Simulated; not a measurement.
# ZrHg2: a trial structure relaxed, part 2 of 4

Where does ZrHg2 go from the start given, rutile type (P4_2/mnm, No. 136)?

DFT PBE, scalar-relativistic, plane waves, PAW. Earlier steps stand in the parts before.

## (3) A loose first relaxation

File input.yaml:

```yaml
crystal:
  lattice:
    - [6.0288754831, 0.0, 0.0]
    - [0.0, 6.0288754831, 0.0]
    - [0.0, 0.0, 3.8832047354]
  atoms:
    - { symbol: Zr, position: [0.0, 0.0, 0.0] }
    - { symbol: Zr, position: [0.5, 0.5, 0.5] }
    - { symbol: Hg, position: [0.306, 0.306, 0.0] }
    - { symbol: Hg, position: [0.194, 0.806, 0.5] }
    - { symbol: Hg, position: [0.694, 0.694, 0.0] }
    - { symbol: Hg, position: [0.806, 0.194, 0.5] }
basis:
  ecutwfc: 420
kpoints:
  mp_grid: { grid: [4, 4, 4] }
hamiltonian:
  xc: pbe
scf:
  occupations: { method: gaussian, width: 0.1 }
  lower_state_search: "off"
output:
  forces: true
  stress: true
  eigenvalues: true
relax:
  adjacent_minimum: "off"
  f_tol: 0.04
  max_steps: 70
  cell: { stress_tol: 0.4 }
```

The run is started by

```sh
dft run input.yaml --threads 1 --pin off --max-ram 2560MiB --backend cpu --events-out ev --progress --plain --runs-dir out
```

Output:

```text
Warning: RAYON_NUM_THREADS=1 ignored (pool sized by the plan → 1); use --threads N
Engine: dft, aarch64-unknown-linux-gnu
Pseudopotentials: kind: paw
Pseudopotential: Zr, paw, valence charge 12, recommended cutoff 420 eV (normal), Zr.paw
Pseudopotential: Hg, paw, valence charge 20, recommended cutoff 420 eV (normal), Hg.paw
Functional definition: PBE
  parameter kappa = 0.804
  parameter beta = 0.06672455060314922
  exchange = pbe_x(kappa = kappa, mu = beta*pi^2/3)
  correlation = pbe_c(beta = beta)
Crystal: 6 atoms, lattice volume = 141.144 Å³
Basis set: ecut = 420 eV, 2753 PW (Γ), exchange–correlation on 90×90×54 points (8 copies of the dense FFT grid, shifted against one another)
Bands: 63, of which v1, the nominal top of the filled ones, is band 52 counted from 1 (51 counted from 0)
Symmetry: 16 space group operations
Space group: P42/mnm (ITA 136), of the structure as read, at distance tolerance 5.2e-5 Å
k-points: 18 of 64
Non-local potential: Zr, projectors of the file, l = 0: 3, l = 1: 2, l = 2: 2, l = 3: 2
Non-local potential: Hg, projectors of the file, l = 0: 3, l = 1: 2, l = 2: 2, l = 3: 1
PAW form: soft (Blöchl's): semilocal exchange-correlation on the pseudo side does not see the compensation charge
PAW one-centre angular grid: Zr, 590 points (default); XC on 64 Gauss nodes
PAW one-centre angular grid: Hg, 590 points (default); XC on 64 Gauss nodes
Initial density: superposition of atomic densities (neutral atoms: chi_scale 0, normalization atom), corrected by the library's trained network
Initial wavefunctions: pseudopotential atomic-orbital guess
Functional: x = pbe(κ = 0.804, μ = 0.2195149727645171), c = pbe(β = 0.06672455060314922)
SCF iter   1: F=—  HF=-63615.153103 eV  |F-HF|=—  |Δ(HF+E_count)|=         —  Δρ=5.26e-3  dr2=4.95e-2  ethr=1.77e-3  ⟨swp⟩=5.7  Hψ=3670  notcnv=0  defer=1
preconditioner: auto → LDOS  [metal: Δε(μ)=0.046 eV  Ē_g=8.992 eV  σ=0.100 eV  W_gap=0.25  n_scr=38 (ndim 8)  ℏωp=23.4 eV  f_vac=0.032  D(μ)=6.04/eV (n_scr^D=46)  β→1.0]
SCF iter   2: F=—  HF=-63615.149820 eV  |F-HF|=—  |Δ(HF+E_count)|=   3.28e-3  Δρ=2.01e-3  dr2=6.12e-3  ethr=4.76e-5  ⟨swp⟩=2.4  Hψ=1846  notcnv=0  defer=3
SCF iter   3: F=—  HF=-63615.149074 eV  |F-HF|=—  |Δ(HF+E_count)|=   7.45e-4  Δρ=1.05e-3  dr2=2.09e-3  ethr=5.88e-6  ⟨swp⟩=2.1  Hψ=1857  notcnv=0  defer=3
SCF iter   4: F=—  HF=-63615.148616 eV  |F-HF|=—  |Δ(HF+E_count)|=   4.59e-4  Δρ=4.33e-4  dr2=2.35e-4  ethr=2.01e-6  ⟨swp⟩=2.0  Hψ=1629  notcnv=0  defer=3
SCF iter   5: F=—  HF=-63615.148570 eV  |F-HF|=—  |Δ(HF+E_count)|=   4.56e-5  Δρ=1.11e-4  dr2=1.70e-5  ethr=2.26e-7  ⟨swp⟩=2.0  Hψ=1957  notcnv=0  defer=3
SCF iter   6: F=—  HF=-63615.148557 eV  |F-HF|=—  |Δ(HF+E_count)|=   1.27e-5  Δρ=1.76e-5  dr2=4.49e-7  ethr=1.64e-8  ⟨swp⟩=2.2  Hψ=1604  notcnv=0  defer=3
SCF iter   7: F=-63615.148557 eV  HF=-63615.148558 eV  |F-HF|=1.55e-8  |Δ(HF+E_count)|=   1.14e-7  Δρ=6.36e-6  dr2=6.03e-8  ethr=9.62e-11  ⟨swp⟩=9.1  Hψ=4494  notcnv=0
SCF 1 converged in 7 iterations: F = -63615.148557 eV  dr2 = 6.03e-8
relax step   1: F+E_penalty+E_count = -63615.14855749 eV  Δ(F+E_penalty+E_count) = +0.000e0 eV  max|allowed force component| = 1.192e0 eV/Å  Δτ_max = 0.0000 Å  P = +27.617 GPa  Ω = 141.144 Å³  (7 SCF iters, dr2 threshold 1.00e-7 eV, accepted)
Crystal: 6 atoms, lattice volume = 160.992 Å³
Basis set: ecut = 420 eV, 3129 PW (Γ), exchange–correlation on 90×90×54 points (8 copies of the dense FFT grid, shifted against one another)
Initial density: handed on by an earlier stage of this run
Initial wavefunctions: those handed on with the density
iter 1 solved again at ethr=7.72e-4 eV; its pass at ethr=3.10e-3 eV (dr2=8.03e-1 eV) is discarded
SCF iter   1: F=—  HF=-63617.821892 eV  |F-HF|=—  |Δ(HF+E_count)|=         —  Δρ=1.47e-2  dr2=8.10e-1  ethr=7.72e-4  ⟨swp⟩=1.1  Hψ=5045  notcnv=0
preconditioner: auto → LDOS  [metal: Δε(μ)=0.013 eV  Ē_g=8.731 eV  σ=0.100 eV  W_gap=0.07  n_scr=46 (ndim 8)  ℏωp=21.9 eV  f_vac=0.052  D(μ)=7.62/eV (n_scr^D=66)  β→1.0]
SCF iter   2: F=—  HF=-63617.645891 eV  |F-HF|=—  |Δ(HF+E_count)|=   1.76e-1  Δρ=1.03e-2  dr2=1.73e-1  ethr=7.72e-4  ⟨swp⟩=2.0  Hψ=1836  notcnv=0
SCF iter   3: F=—  HF=-63617.632306 eV  |F-HF|=—  |Δ(HF+E_count)|=   1.36e-2  Δρ=6.64e-3  dr2=1.01e-1  ethr=1.66e-4  ⟨swp⟩=2.0  Hψ=2333  notcnv=0  defer=43
SCF iter   4: F=—  HF=-63617.606873 eV  |F-HF|=—  |Δ(HF+E_count)|=   2.54e-2  Δρ=1.61e-3  dr2=4.94e-3  ethr=9.70e-5  ⟨swp⟩=2.0  Hψ=1600  notcnv=0  defer=43
SCF iter   5: F=—  HF=-63617.606988 eV  |F-HF|=—  |Δ(HF+E_count)|=   1.14e-4  Δρ=2.51e-4  dr2=7.43e-5  ethr=4.75e-6  ⟨swp⟩=2.3  Hψ=1719  notcnv=0  defer=41
SCF iter   6: F=—  HF=-63617.607007 eV  |F-HF|=—  |Δ(HF+E_count)|=   1.97e-5  Δρ=5.08e-5  dr2=3.19e-6  ethr=7.15e-8  ⟨swp⟩=2.0  Hψ=1736  notcnv=0  defer=41
SCF iter   7: F=-63617.607010 eV  HF=-63617.607010 eV  |F-HF|=1.41e-7  |Δ(HF+E_count)|=   2.54e-6  Δρ=1.40e-5  dr2=3.44e-7  ethr=5.77e-10  ⟨swp⟩=9.2  Hψ=4607  notcnv=0
SCF 2 converged in 7 iterations: F = -63617.607010 eV  dr2 = 3.44e-7
relax step   2: F+E_penalty+E_count = -63617.60700971 eV  Δ(F+E_penalty+E_count) = -2.458e0 eV  max|allowed force component| = 9.008e-2 eV/Å  Δτ_max = 0.0607 Å  P = +10.776 GPa  Ω = 160.992 Å³  energy of the carried Pulay correction = -6.059e-3 eV  (7 SCF iters, dr2 threshold 6.00e-7 eV, accepted)
Crystal: 6 atoms, lattice volume = 176.190 Å³
Basis set: ecut = 420 eV, 3437 PW (Γ), exchange–correlation on 90×90×54 points (8 copies of the dense FFT grid, shifted against one another)
iter 1 solved again at ethr=3.43e-4 eV; its pass at ethr=3.10e-3 eV (dr2=3.57e-1 eV) is discarded
SCF iter   1: F=—  HF=-63618.511390 eV  |F-HF|=—  |Δ(HF+E_count)|=         —  Δρ=9.81e-3  dr2=3.58e-1  ethr=3.43e-4  ⟨swp⟩=1.0  Hψ=5282  notcnv=0
preconditioner: auto → LDOS  [metal: Δε(μ)=0.030 eV  Ē_g=8.237 eV  σ=0.100 eV  W_gap=0.17  n_scr=46 (ndim 8)  ℏωp=20.9 eV  f_vac=0.075  D(μ)=6.11/eV (n_scr^D=46)  β→1.0]
SCF iter   2: F=—  HF=-63618.437988 eV  |F-HF|=—  |Δ(HF+E_count)|=   7.34e-2  Δρ=7.13e-3  dr2=9.05e-2  ethr=3.43e-4  ⟨swp⟩=2.0  Hψ=1836  notcnv=0
SCF iter   3: F=—  HF=-63618.420111 eV  |F-HF|=—  |Δ(HF+E_count)|=   1.79e-2  Δρ=3.09e-3  dr2=2.45e-2  ethr=8.70e-5  ⟨swp⟩=2.0  Hψ=2197  notcnv=0  defer=7
SCF iter   4: F=—  HF=-63618.415257 eV  |F-HF|=—  |Δ(HF+E_count)|=   4.85e-3  Δρ=1.13e-3  dr2=4.97e-3  ethr=2.36e-5  ⟨swp⟩=2.3  Hψ=1581  notcnv=0  defer=7
SCF iter   5: F=—  HF=-63618.414152 eV  |F-HF|=—  |Δ(HF+E_count)|=   1.10e-3  Δρ=3.07e-4  dr2=2.63e-4  ethr=4.78e-6  ⟨swp⟩=2.0  Hψ=1577  notcnv=0  defer=7
SCF iter   6: F=—  HF=-63618.414100 eV  |F-HF|=—  |Δ(HF+E_count)|=   5.24e-5  Δρ=5.55e-5  dr2=5.84e-6  ethr=2.53e-7  ⟨swp⟩=2.0  Hψ=1595  notcnv=0  defer=7
SCF iter   7: F=-63618.414101 eV  HF=-63618.414101 eV  |F-HF|=3.77e-7  |Δ(HF+E_count)|=   1.44e-6  Δρ=1.71e-5  dr2=3.42e-7  ethr=5.77e-10  ⟨swp⟩=7.6  Hψ=5003  notcnv=0
SCF 3 converged in 7 iterations: F = -63618.414101 eV  dr2 = 3.42e-7
relax step   3: F+E_penalty+E_count = -63618.41410148 eV  Δ(F+E_penalty+E_count) = -8.071e-1 eV  max|allowed force component| = 6.595e-3 eV/Å  Δτ_max = 0.0451 Å  P = +3.733 GPa  Ω = 176.190 Å³  energy of the carried Pulay correction = -1.019e-2 eV  (7 SCF iters, dr2 threshold 6.00e-7 eV, accepted)
[... from here on, the SCF cycles and remarks between the steps are left out ...]
relax step   4: F+E_penalty+E_count = -63618.79683795 eV  Δ(F+E_penalty+E_count) = -3.827e-1 eV  max|allowed force component| = 6.876e-2 eV/Å  Δτ_max = 0.0622 Å  P = +0.034 GPa  Ω = 185.489 Å³  energy of the carried Pulay correction = -1.253e-2 eV  (7 SCF iters, dr2 threshold 6.00e-7 eV, accepted)
relax step   5: F+E_penalty+E_count = -63619.01415053 eV  Δ(F+E_penalty+E_count) = -2.173e-1 eV  max|allowed force component| = 8.902e-2 eV/Å  Δτ_max = 0.0488 Å  P = -1.506 GPa  Ω = 186.946 Å³  energy of the carried Pulay correction = -1.289e-2 eV  (7 SCF iters, dr2 threshold 6.00e-7 eV, accepted)
relax step   6: F+E_penalty+E_count = -63619.16494912 eV  Δ(F+E_penalty+E_count) = -1.508e-1 eV  max|allowed force component| = 4.811e-2 eV/Å  Δτ_max = 0.0323 Å  P = -1.553 GPa  Ω = 183.196 Å³  energy of the carried Pulay correction = -1.197e-2 eV  (6 SCF iters, dr2 threshold 6.00e-7 eV, accepted)
relax step   7: F+E_penalty+E_count = -63619.20954470 eV  Δ(F+E_penalty+E_count) = -4.460e-2 eV  max|allowed force component| = 1.562e-2 eV/Å  Δτ_max = 0.0102 Å  P = -0.064 GPa  Ω = 178.065 Å³  energy of the carried Pulay correction = -1.067e-2 eV  (6 SCF iters, dr2 threshold 6.00e-7 eV, accepted)
relax step   8: F+E_penalty+E_count = -63619.21412105 eV  Δ(F+E_penalty+E_count) = -4.576e-3 eV  max|allowed force component| = 7.411e-3 eV/Å  Δτ_max = 0.0076 Å  P = +0.025 GPa  Ω = 176.877 Å³  energy of the carried Pulay correction = -1.037e-2 eV  (5 SCF iters, dr2 threshold 6.00e-7 eV, accepted)
relax step   9: F+E_penalty+E_count = -63619.44118333 eV  Δ(F+E_penalty+E_count) = -2.271e-1 eV  max|allowed force component| = 1.642e-3 eV/Å  Δτ_max = 0.0000 Å  P = +2.204 GPa  Ω = 176.877 Å³  stress off target by 3.12e0 GPa  SCF on the basis re-selected at this cell (its energy is not comparable with the rows above)  (7 SCF iters)
relax step  10: F+E_penalty+E_count = -63619.52377688 eV  Δ(F+E_penalty+E_count) = -8.259e-2 eV  max|allowed force component| = 7.439e-3 eV/Å  Δτ_max = 0.0109 Å  P = +0.980 GPa  Ω = 180.724 Å³  energy of the carried Pulay correction = -8.797e-4 eV  (7 SCF iters, dr2 threshold 6.00e-7 eV, accepted)
relax step  11: F+E_penalty+E_count = -63619.54691864 eV  Δ(F+E_penalty+E_count) = -2.314e-2 eV  max|allowed force component| = 2.389e-3 eV/Å  Δτ_max = 0.0096 Å  P = +0.070 GPa  Ω = 184.096 Å³  energy of the carried Pulay correction = -1.699e-3 eV  (7 SCF iters, dr2 threshold 6.00e-7 eV, accepted)
iter 1 solved again at ethr=9.54e-8 eV; its pass at ethr=3.10e-3 eV (dr2=9.92e-5 eV) is discarded
SCF iter   1: F=—  HF=-63619.545022 eV  |F-HF|=—  |Δ(HF+E_count)|=         —  Δρ=2.83e-4  dr2=7.12e-6  ethr=9.54e-8  ⟨swp⟩=3.3  Hψ=6661  notcnv=0
preconditioner: auto → LDOS  [metal: Δε(μ)=0.090 eV  Ē_g=7.830 eV  σ=0.100 eV  W_gap=0.44  n_scr=42 (ndim 8)  ℏωp=20.5 eV  f_vac=0.122  D(μ)=6.69/eV (n_scr^D=54)  β→1.0]
SCF iter   2: F=—  HF=-63619.548383 eV  |F-HF|=—  |Δ(HF+E_count)|=   3.36e-3  Δρ=1.80e-5  dr2=8.36e-7  ethr=6.85e-9  ⟨swp⟩=3.3  Hψ=2532  notcnv=0
SCF iter   3: F=—  HF=-63619.548383 eV  |F-HF|=—  |Δ(HF+E_count)|=   2.10e-7  Δρ=9.19e-6  dr2=2.10e-7  ethr=8.04e-10  ⟨swp⟩=2.1  Hψ=1997  notcnv=0
SCF iter   4: F=—  HF=-63619.548383 eV  |F-HF|=—  |Δ(HF+E_count)|=   1.84e-7  Δρ=5.51e-6  dr2=7.63e-8  ethr=2.02e-10  ⟨swp⟩=2.0  Hψ=1990  notcnv=0
SCF iter   5: F=—  HF=-63619.548383 eV  |F-HF|=—  |Δ(HF+E_count)|=   5.56e-8  Δρ=2.46e-6  dr2=1.37e-8  ethr=7.34e-11  ⟨swp⟩=2.2  Hψ=1382  notcnv=0
SCF iter   6: F=-63619.548383 eV  HF=-63619.548383 eV  |F-HF|=7.86e-10  |Δ(HF+E_count)|=   3.37e-8  Δρ=5.50e-7  dr2=6.15e-10  ethr=3.69e-12  ⟨swp⟩=4.4  Hψ=3671  notcnv=0
SCF 12 converged in 6 iterations: F = -63619.548383 eV  dr2 = 6.15e-10
relax step  12: F+E_penalty+E_count = -63619.54838300 eV  Δ(F+E_penalty+E_count) = -1.464e-3 eV  max|allowed force component| = 2.343e-3 eV/Å  Δτ_max = 0.0000 Å  P = +0.060 GPa  Ω = 184.096 Å³  stress off target by 8.43e-2 GPa  SCF on the basis re-selected at this cell (its energy is not comparable with the rows above)  (6 SCF iters)
basis re-selected at this cell: Δ(F+E_penalty+E_count) = -1.464e-3 eV, ΔP = -0.010 GPa vs the last step (what re-selecting the basis moved, of the pressure what is left beyond the Pulay correction that the steps carried, after the strain that the cell walked since its last selection, with what the two solves' SCF thresholds leave and, on support functions, any second-order correction that the steps lacked; it is no measure of the basis error at this ecutwfc). This SCF's stress stands 8.43e-2 GPa from its target on what of the cell is left free (relax.cell.stress_tol is 4.00e-1 GPa) and its largest allowed force component is 2.34e-3 eV/Å (relax.f_tol is 4.00e-2 eV/Å): within both
SCF converged after 6 iterations
Free energy (F): -63619.548383 eV
Harris-Foulkes:  -63619.548383 eV  (|F-HF|=7.86e-10)
Internal energy: -63619.514939 eV  (E = F + TS)
E sigma→0 (E₀):  -63619.531661 eV
Entropy (-TS):   -0.033444 eV (-5.574 meV/atom)
Fermi energy:    10.214852 eV
--- Per-component energies (eV) ---
  E_band       = -2223.758188
  E_kinetic    = 3079.166056
  E_local      = -14596.670470  (includes V_loc(G=0)·N_el)
  E_nonlocal   = 443.881143
  E_hartree    = 6103.606683
  E_xc         = -1204.646040
  E_vxc        = -1430.258435  (∫ρ·V_xc dr)
  E_paw        = -45684.195351  (= ΣΔE_a)
  E_vpaw       = -1927.091988  (= ΣTr[D̂ρ^β])
  E_aug_tail   = 0.003742  (compensation charges beyond the density's cutoff)
  E_ewald      = -11760.660702
  E_smearing   = -0.033444  (= −TS)
  E_closure    = -0.000000  (closes the sum)
  Σ components = -63619.548383   (vs F -63619.548383, Δ=0.00e0)
--- Forces (eV/Å), atoms counted from 1 ---
  atom   1  Zr     0.00000000     0.00000000     0.00000000
  atom   2  Zr    -0.00000000    -0.00000000     0.00000000
  atom   3  Hg    -0.00234315    -0.00234315     0.00000000
  atom   4  Hg     0.00234315    -0.00234315     0.00000000
  atom   5  Hg     0.00234315     0.00234315     0.00000000
  atom   6  Hg    -0.00234315     0.00234315     0.00000000
  max |Σ_I F_I| component: 5.20e-18 eV/Å
--- Stress (GPa, compression-positive) ---
        0.084347       0.000000       0.000000
        0.000000       0.084347       0.000000
        0.000000       0.000000       0.011875
  P = ⅓ Tr σ = 0.0602 GPa (0.602 kbar)
--- Band table (eV; the first three rows and the last of 18) ---
  k-point 0: bands = ["-104.8022", "-104.8022", "-104.8022", "-104.8022", "-53.3053", "-53.3046", "-53.3046", "-53.3042", "-53.2187", "-53.2186", "-53.2186", "-53.2185", "-53.1435", "-53.1431", "-53.1431", "-53.1427", "-39.1546", "-39.1530", "-17.3384", "-17.3384", "-17.1656", "-17.1656", "-16.8926", "-16.8905", "2.6107", "2.6490", "2.7560", "2.7978", "2.7978", "2.9955", "3.0242", "3.2219", "3.2219", "3.2884", "3.2884", "3.3696", "3.3696", "3.3894", "3.5042", "3.6088", "3.6920", "3.7687", "3.7687", "3.7970", "3.8254", "5.6858", "5.6858", "5.9693", "7.4158", "8.5134", "9.0866", "10.4658", "10.5389", "10.5389", "10.5401", "11.5601", "12.2015", "12.2015", "12.9814", "12.9814", "13.2803", "14.5311", "15.5216"]
  k-point 1: bands = ["-104.8021", "-104.8021", "-104.8021", "-104.8021", "-53.3046", "-53.3042", "-53.3042", "-53.3038", "-53.2246", "-53.2245", "-53.2245", "-53.2244", "-53.1429", "-53.1427", "-53.1427", "-53.1424", "-39.1400", "-39.1388", "-17.3178", "-17.3178", "-17.1473", "-17.1473", "-17.0727", "-17.0709", "2.8737", "2.9772", "3.0270", "3.0270", "3.0443", "3.0694", "3.1225", "3.2257", "3.2257", "3.3257", "3.3257", "3.3943", "3.4633", "3.4801", "3.4801", "3.4831", "3.5085", "3.5300", "3.5300", "3.5787", "4.4074", "6.1104", "6.1104", "6.6928", "8.7132", "9.5075", "9.8943", "9.8943", "10.0526", "10.9398", "11.1836", "11.6671", "11.9294", "11.9294", "12.9573", "12.9573", "13.4843", "14.0234", "15.0458"]
  k-point 2: bands = ["-104.8020", "-104.8020", "-104.8020", "-104.8020", "-53.3038", "-53.3038", "-53.3037", "-53.3037", "-53.2305", "-53.2305", "-53.2304", "-53.2304", "-53.1423", "-53.1423", "-53.1423", "-53.1423", "-39.1249", "-39.1249", "-17.2971", "-17.2971", "-17.2466", "-17.2466", "-17.1288", "-17.1288", "2.7923", "2.7923", "2.9609", "2.9609", "3.0790", "3.0790", "3.1206", "3.1206", "3.2414", "3.2414", "3.3083", "3.3083", "3.3824", "3.3824", "3.4238", "3.4238", "3.8178", "3.8178", "3.8734", "3.8734", "7.1918", "7.1918", "7.2286", "7.2286", "9.4894", "9.4894", "9.6921", "9.6921", "10.9781", "10.9781", "11.2239", "11.2239", "11.2773", "11.2773", "12.0835", "12.0835", "14.3867", "14.3867", "14.7536"]
  k-point 17: bands = ["-104.8020", "-104.8020", "-104.8020", "-104.8020", "-53.3038", "-53.3038", "-53.3037", "-53.3037", "-53.2305", "-53.2305", "-53.2304", "-53.2304", "-53.1423", "-53.1423", "-53.1423", "-53.1423", "-39.1249", "-39.1249", "-17.2971", "-17.2971", "-17.2466", "-17.2466", "-17.1288", "-17.1288", "2.7482", "2.7482", "2.8936", "2.8936", "3.0949", "3.0949", "3.1103", "3.1103", "3.1235", "3.1235", "3.2673", "3.2673", "3.4871", "3.4871", "3.5685", "3.5685", "3.8719", "3.8719", "3.8939", "3.8939", "7.1480", "7.1480", "7.6600", "7.6600", "9.0021", "9.0021", "9.0680", "9.0680", "11.1292", "11.1292", "11.1404", "11.1404", "11.3650", "11.3650", "12.1739", "12.1739", "14.6412", "14.6412", "15.6054"]
--- Relaxed structure (10 steps of the walk, 10 accepted, 2 SCFs on fresh bases) ---
  F+E_penalty+E_count = -63619.54838300 eV   max|allowed force component| = 2.343e-3 eV/Å   (the final SCF, on the basis selected at the relaxed cell)
  cell:  # Å, volume = 184.0962 Å³
    - [7.443665655823964, 1.6725679002440237e-33, 0.0]
    - [1.6725679002440237e-33, 7.443665655823964, 0.0]
    - [0.0, 0.0, 3.3225463589930855]
  atoms:
    - { symbol: Zr, position: [5.754716549842646e-19, 9.591194249737776e-20, 0.0] }
    - { symbol: Zr, position: [0.5, 0.5, 0.5] }
    - { symbol: Hg, position: [0.2723003060503445, 0.2723003060503445, 0.0] }
    - { symbol: Hg, position: [0.22769969394965547, 0.7723003060503444, 0.5] }
    - { symbol: Hg, position: [0.7276996939496556, 0.7276996939496556, 0.0] }
    - { symbol: Hg, position: [0.7723003060503444, 0.22769969394965547, 0.5] }
```

It took 2.8 min on 1 thread of Arm Neoverse V1, shared host; peak memory 0.5 GiB.

The steps of the relaxation:

| step | energy from step 1 (eV/cell) | largest force component (eV/Å) | pressure (GPa) | volume (Å³) |
| --- | --- | --- | --- | --- |
| 1 | 0.0000 | 1.1924 | 27.62 | 141.14 |
| 2 | -2.4585 | 0.0901 | 10.78 | 160.99 |
| 3 | -3.2655 | 0.0066 | 3.73 | 176.19 |
| 4 | -3.6483 | 0.0688 | 0.03 | 185.49 |
| 5 | -3.8656 | 0.0890 | -1.51 | 186.95 |
| 6 | -4.0164 | 0.0481 | -1.55 | 183.20 |
| 7 | -4.0610 | 0.0156 | -0.06 | 178.07 |
| 8 | -4.0656 | 0.0074 | 0.03 | 176.88 |
| 9 | -4.2926 | 0.0016 | 2.20 | 176.88 |
| 10 | -4.3752 | 0.0074 | 0.98 | 180.72 |
| 11 | -4.3984 | 0.0024 | 0.07 | 184.10 |
| 12 | -4.3998 | 0.0023 | 0.06 | 184.10 |

Step 1 is the start. Steps 9, 12 each repeat the geometry before them on a plane-wave basis chosen anew, so the energy can jump there without any move.

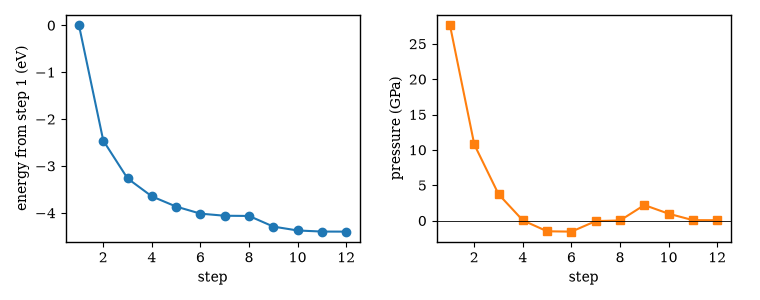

Energy and pressure along the relaxation.

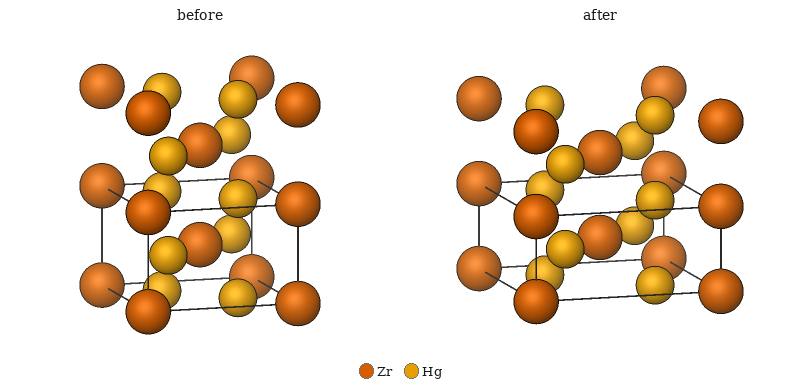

The structure before (left) and after (right) the relaxation, drawn at the same scale.

|  | before | after | change |
| --- | --- | --- | --- |
| a (Å) | 6.029 | 7.444 | +23.5 % |
| b (Å) | 6.029 | 7.444 | +23.5 % |
| c (Å) | 3.883 | 3.323 | -14.4 % |
| volume (Å³/atom) | 23.52 | 30.68 | +30.4 % |
| shortest distance (Å) | 2.551 | 2.866 | +12.4 % |
| space group (0.01 Å) | P4_2/mnm | P4_2/mnm | same |

The run keeps the 16 symmetry operations of the start, so it could not have lowered the symmetry.

(Continued in part 3 of 4.)
